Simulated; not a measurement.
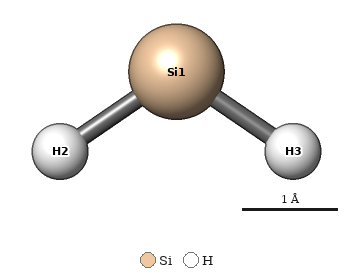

Figure 1. The structure as given in the input (ball-and-stick view, seen on its broad side; atoms are numbered from 1 in the order of the input).

SiH$_{2}$: geometry relaxation

- system: SiH$_{2}$
- method: B3LYP/def2-SVP, RKS

Figures and captions count atoms from 1; the log counts them from 0 in places.

### The input
```yaml
crystal:
  periodic: [false, false, false]
  atoms:
    - {symbol: Si, position_ang: [0.293780, -0.026900, -0.164030]}
    - {symbol: H, position_ang: [0.559150, 0.665300, 1.123900]}
    - {symbol: H, position_ang: [-0.224040, -1.401650, 0.060130]}
basis:
  gaussian: {orbitals: def2-SVP}
hamiltonian: {xc: {name: B3LYP}}
relax: {}
```

Launched with:
```bash
dft run input.yaml --threads 1 --pin off --max-ram 3480MiB --events-out events.jsonl --progress --plain --runs-dir runs
```

### Output
```
The last accepted step is kept in runs//last_step.txt (removed where the run ends without a failure and the disk answers)
Functional definition: B3LYP
  name "B3LYP"
  parameter a0 = 0.2
  parameter ax = 0.72
  parameter ac = 0.81
  exchange = (1 - a0 - ax)*slater_x + ax*b88_x + a0*exact_x
  correlation = (1 - ac)*vwn_rpa_c + ac*lyp_c
281 factors; integrals over basis functions are off by at most 1.3e-4 eV
mean field evaluation 1: about -7905.4165 eV, gradient 7.7e0 eV
mean field evaluation 2: about -7905.6525 eV, gradient 2.1e0 eV
mean field evaluation 4: about -7905.6728 eV, gradient 2.4e-1 eV
mean field evaluation 8: about -7905.6730 eV, gradient 6.6e-4 eV
mean field -7905.67301021 eV, -290.5281244677 hartree, gradient 4.8e-5 eV, S^2 0.000000; 0 other end points of the search recorded, 0 dependent functions left out
the calculation of the forces begins
reference -7905.67319165 eV, -290.5281311353 hartree; 8, 8 occupied and 20, 20 virtual orbitals, 281 factors
relax step   1: F+E_penalty+E_count = -7905.67301021 eV  Δ(F+E_penalty+E_count) = +0.000e0 eV  max|allowed force component| = 2.160e0 eV/Å  Δτ_max = 0.0000 Å  (21 SCF iters, accepted)
these checks for a lower state are left out or cut short: starts, cluster_reference, orbital_swaps, neighbouring_geometries, increment
281 factors; integrals over basis functions are off by at most 1.7e-4 eV
mean field evaluation 16: about -7905.9334 eV, gradient 1.0e-4 eV
mean field -7905.93335200 eV, -290.5376918518 hartree, gradient 4.2e-6 eV, S^2 0.000000; 0 other end points of the search recorded, 0 dependent functions left out
the calculation of the forces begins
reference -7905.93353135 eV, -290.5376984430 hartree; 8, 8 occupied and 20, 20 virtual orbitals, 281 factors
relax step   2: F+E_penalty+E_count = -7905.93335200 eV  Δ(F+E_penalty+E_count) = -2.603e-1 eV  max|allowed force component| = 6.718e-1 eV/Å  Δτ_max = 0.1972 Å  (23 SCF iters, accepted)
these checks for a lower state are left out or cut short: starts, cluster_reference, orbital_swaps, neighbouring_geometries, increment
281 factors; integrals over basis functions are off by at most 1.6e-4 eV
mean field -7905.95560837 eV, -290.5385097583 hartree, gradient 1.2e-5 eV, S^2 0.000000; 0 other end points of the search recorded, 0 dependent functions left out
the calculation of the forces begins
reference -7905.95578793 eV, -290.5385163570 hartree; 8, 8 occupied and 20, 20 virtual orbitals, 281 factors
relax step   3: F+E_penalty+E_count = -7905.95560837 eV  Δ(F+E_penalty+E_count) = -2.226e-2 eV  max|allowed force component| = 7.246e-2 eV/Å  Δτ_max = 0.0496 Å  (20 SCF iters, accepted)
these checks for a lower state are left out or cut short: starts, cluster_reference, orbital_swaps, neighbouring_geometries, increment
281 factors; integrals over basis functions are off by at most 1.6e-4 eV
mean field evaluation 32: about -7905.9564 eV, gradient 5.1e-6 eV
mean field -7905.95638283 eV, -290.5385382193 hartree, gradient 5.1e-6 eV, S^2 0.000000; 0 other end points of the search recorded, 0 dependent functions left out
the calculation of the forces begins
reference -7905.95656203 eV, -290.5385448048 hartree; 8, 8 occupied and 20, 20 virtual orbitals, 281 factors
relax step   4: F+E_penalty+E_count = -7905.95638283 eV  Δ(F+E_penalty+E_count) = -7.745e-4 eV  max|allowed force component| = 2.029e-3 eV/Å  Δτ_max = 0.0106 Å  (22 SCF iters, accepted)
```

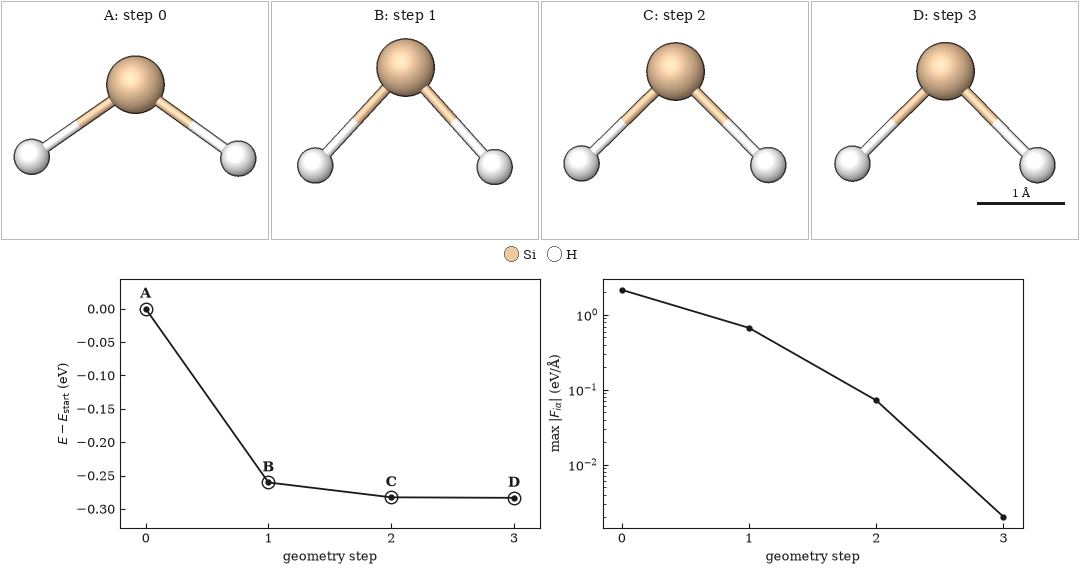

Figure 2. Frames of the relaxation (ball-and-stick view, seen at a tilt) above the curves, on which the letters mark them (the first geometry is step 0 here and step 1 in the log).

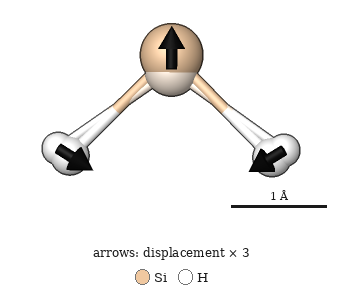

Figure 3. Start (faint) and end (solid) with the displacements as black arrows, magnified 3 times (ball-and-stick view, seen at a tilt). The two geometries are laid on each other by the best rigid fit. The atom that moves furthest after the best rigid fit is Si1 (0.15 Å). By element the largest moves are Si 0.15 Å, H 0.15 Å. Among the contacts that change: Si1–H2 1.486 → 1.534 Å. Among the angles that change: H2–Si1–H3 111.2° → 91.5°. After 3 geometry steps the energy has fallen by 0.283 eV. The largest force component goes from 2.2 to 0.002 eV/Å. (Atoms are counted from 1 in the order of the input.)

```
281 factors; integrals over basis functions are off by at most 1.6e-4 eV
mean field -7905.95638283 eV, -290.5385382193 hartree, gradient 5.1e-6 eV, S^2 0.000000; 1 other end points of the search recorded, 0 dependent functions left out
the calculation of the forces begins
reference -7905.95656203 eV, -290.5385448048 hartree; 8, 8 occupied and 20, 20 virtual orbitals, 281 factors
Total energy: -7905.95656203 eV, -290.5385448048 hartree
Atom 0 at     0.317029     0.035959    -0.303285 Å, force     0.000206     0.000558    -0.001237 eV/Å
Atom 1 at     0.506667     0.526039     1.138031 Å, force    -0.000766    -0.002029    -0.000283 eV/Å
Atom 2 at    -0.194806    -1.325248     0.185254 Å, force     0.000560     0.001471     0.001519 eV/Å
Dipole moment:    -0.007650    -0.020684     0.045823 e Å
```

### Trajectory as extended XYZ (Å, eV, eV/Å), 4 frames, from step=1 to step=4
```
3
Properties=species:S:1:pos:R:3:forces:R:3 step=1 energy=-7905.67301
Si    0.2938   -0.0269   -0.1640    0.3606   0.9751  -2.1601
H     0.5592    0.6653    1.1239   -0.1613  -0.4374   1.1059
H    -0.2240   -1.4017    0.0601   -0.1993  -0.5377   1.0543
3
Properties=species:S:1:pos:R:3:forces:R:3 step=2 energy=-7905.93335
Si    0.3234    0.0533   -0.3417   -0.1122  -0.3032   0.6718
H     0.4928    0.4892    1.1427    0.0500   0.1356  -0.3442
H    -0.1873   -1.3057    0.2190    0.0622   0.1677  -0.3276
3
Properties=species:S:1:pos:R:3:forces:R:3 step=3 energy=-7905.95561
Si    0.3166    0.0347   -0.3005   -0.0047  -0.0128   0.0284
H     0.5103    0.5355    1.1412   -0.0227  -0.0596  -0.0482
H    -0.1979   -1.3335    0.1793    0.0274   0.0725   0.0198
3
Properties=species:S:1:pos:R:3:forces:R:3 step=4 energy=-7905.95638
Si    0.3170    0.0360   -0.3033    0.0002   0.0006  -0.0012
H     0.5067    0.5260    1.1380   -0.0008  -0.0020  -0.0003
H    -0.1948   -1.3252    0.1853    0.0006   0.0015   0.0015
```

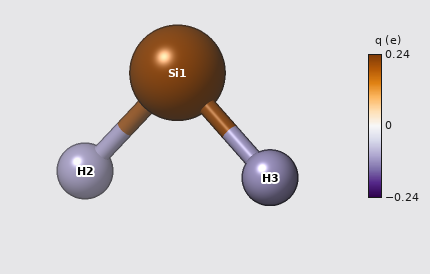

Figure 4. Mulliken charges, as the colour of each atom (ball-and-stick view, seen at a tilt; atoms are numbered from 1 in the order of the input). By element: Si +0.23 and H −0.11 e.

### Results in brief

```json
{"quantity": "outcome", "value": "converged"}
{"quantity": "total energy", "value": "−290.538545 hartree"}
{"quantity": "basis functions", "value": "28"}
{"quantity": "largest force", "value": "0.002 eV/Å"}
{"quantity": "SCF solution under orbital rotations", "value": "stable"}
{"quantity": "dipole moment", "value": "0.24 D"}
{"quantity": "hardware", "value": "1 thread of Arm Neoverse V1, 24 GiB of memory available, shared host"}
{"quantity": "wall time", "value": "1.6 s"}
{"quantity": "peak memory", "value": "0.082 GiB"}
```
